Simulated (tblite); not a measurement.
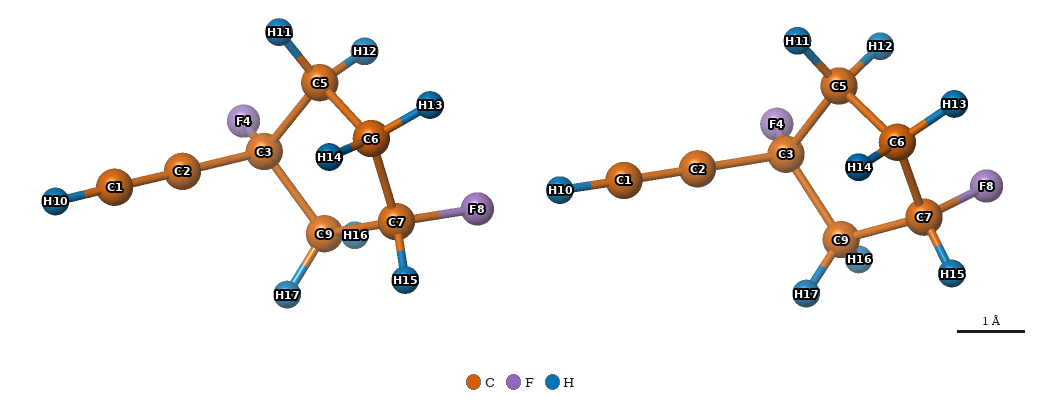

Two geometries of C7H8F2, drawn at one scale. One is the start of a relaxation, the other its converged end. A ball-and-stick model, seen from a free direction.

All numbers below come from tblite 0.8.0, GFN2-xTB geometry optimisation, gas phase. 

Q: Which geometry has the lower energy?

A: The left one is the relaxed one. After 89 geometry steps the energy has fallen by 0.114 eV. The atom that moves furthest after the best rigid fit is F8 (0.53 Å). By element the largest moves are F 0.53 Å, H 0.49 Å, C 0.29 Å. Among the contacts that change: C3–F4 1.341 → 1.389 Å, C6–C7 1.512 → 1.531 Å, C7–F8 1.365 → 1.383 Å, C2–C3 1.471 → 1.454 Å. Bond angles that change, for instance: C7–C9–H17 108.9° → 112.1°, F8–C7–H15 108.1° → 105.3°, C3–C9–H16 111.1° → 108.8°. Groups turn about C7–C9 by about 20°, C3–C9 by about 20°.

Run time: the GFN2-xTB geometry optimisation behind this (17 atoms in its input) needed 0.55 s (wall time) on one thread of Arm Neoverse V1, with a peak memory of 0.18 GiB. The host was shared with other jobs, which can slow a run.
